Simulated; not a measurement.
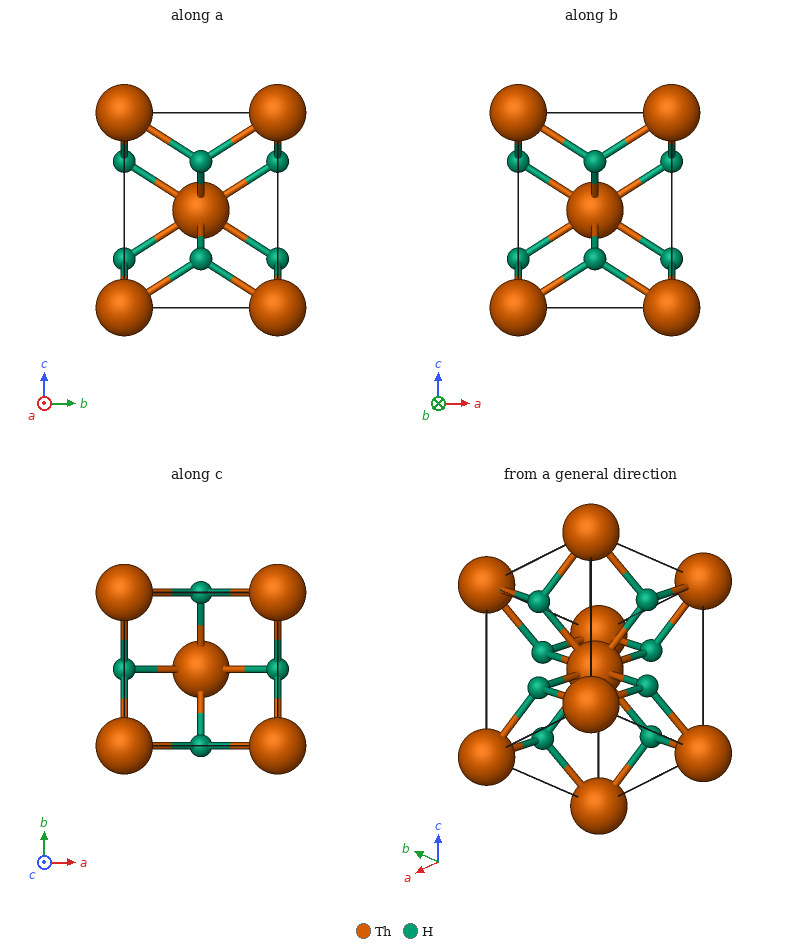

Ball-and-stick representation of a periodic structure, projected along the a axis, along the b axis, along the c axis and from a general direction. One conventional unit cell is framed, with atoms on its boundary repeated.

The cell is given by a = 4.038 Å, b = 4.038 Å, c = 5.133 Å, α = 90.00°, β = 90.00°, γ = 90.00°.

**Read off the composition.**

ThH2. The cell holds 2 Th, 4 H, counting shared atoms by their share.

**What lattice type does the structure have?**

Body-centred tetragonal.

**Give the coordination environment of Th.**

Each Th has eight H in a cubic arrangement at about 2.4 Å.

**In how many dimensions do the bonds extend?**

The bonds build a three-dimensional framework.

The starting point was a structure type known for this compound. It was relaxed with DFT PBE, scalar-relativistic, plane waves, PAW under a constraint or pressure on the cell, so some stress remains.

Timing: the PBE fixed-volume relaxation behind this (3 atoms in its input) took 0.85 s (wall time) on 8 threads of Arm Neoverse V2. The host was shared with other jobs. The program was a development build.
